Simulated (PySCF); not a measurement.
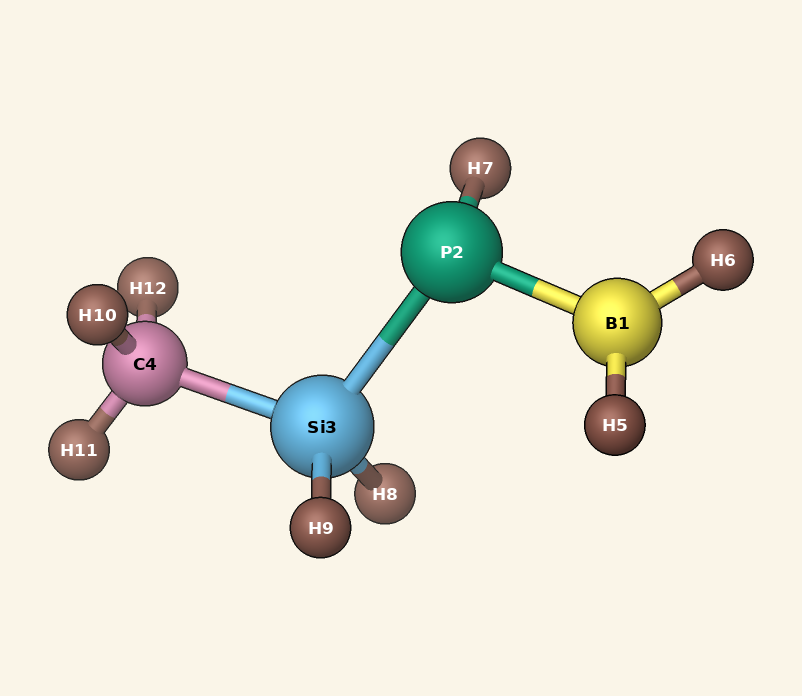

The computed structure is the end point of a PBE0-D3(BJ)/def2-SVP optimisation. No frequency run is at hand to confirm it as a minimum. Method: B3LYP/pcJ-1 indirect spin-spin coupling, non-relativistic, gas phase (PySCF 2.14.0). Isotopes: 11B, 13C, 1H, 31P, 29Si.

Give the spin–spin coupling constants of these pairs, with the number of bonds between them: P2/H7, B1/H7, B1/Si3, P2/H5, P2/C4, P2/H9, Si3/H10, Si3/H12, B1/C4, P2/H11, Si3/H5.

```
    pair  bonds apart  J (Hz)
  P2, H7            1   269.2
  B1, H7            2    −1.5
 B1, Si3            2    −0.6
  P2, H5            2    19.6
  P2, C4            2    23.0
  P2, H9            2    41.0
Si3, H10            2     7.1
Si3, H12            2     7.0
  B1, C4            3     3.7
 P2, H11            3    29.6
 Si3, H5            3    −2.8
```

Time and hardware: the B3LYP/pcJ-1 indirect spin-spin coupling run behind this (12 atoms in its input) took 45 s of wall time on one thread (processor not recorded).
